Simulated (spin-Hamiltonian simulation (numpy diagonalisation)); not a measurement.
# Magnetic moment of Gd³⁺ against temperature and field

Computed from a spin Hamiltonian for Gd³⁺ in a powder, as isolated centres without exchange between them. Spin S = 7/2; g = 1.9873; D = 139 MHz; E = 13.9 MHz. χ is taken as moment over field at 0.1 T.

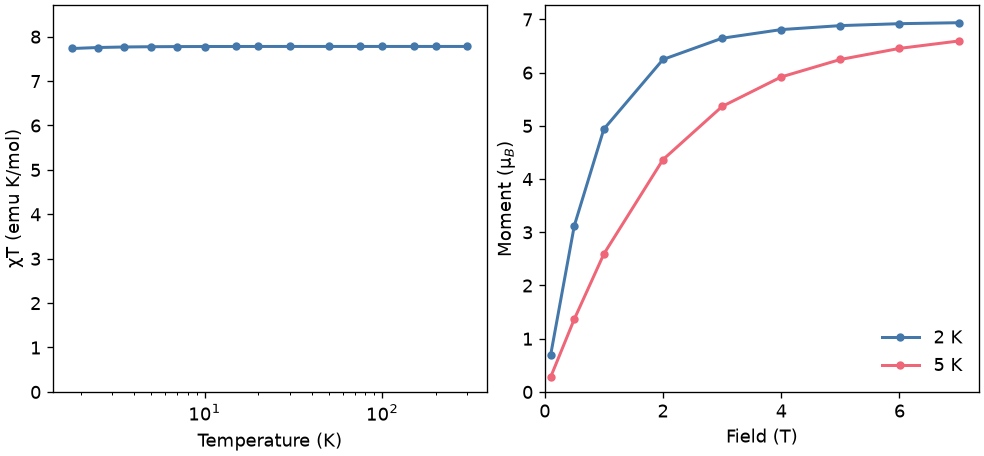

At 300 K χT is 7.778 emu K/mol, an effective moment of 7.89 μ_B. Free spins with S = 7/2 and these g values give the same: N_A μ_B² g² S(S + 1)/3k_B = 7.778. Down to 1.8 K it stays within 1 % of that value: Curie's law holds. At 2 K and 7 T the moment is 6.94 μ_B, close to the saturation value g S = 6.96 μ_B.
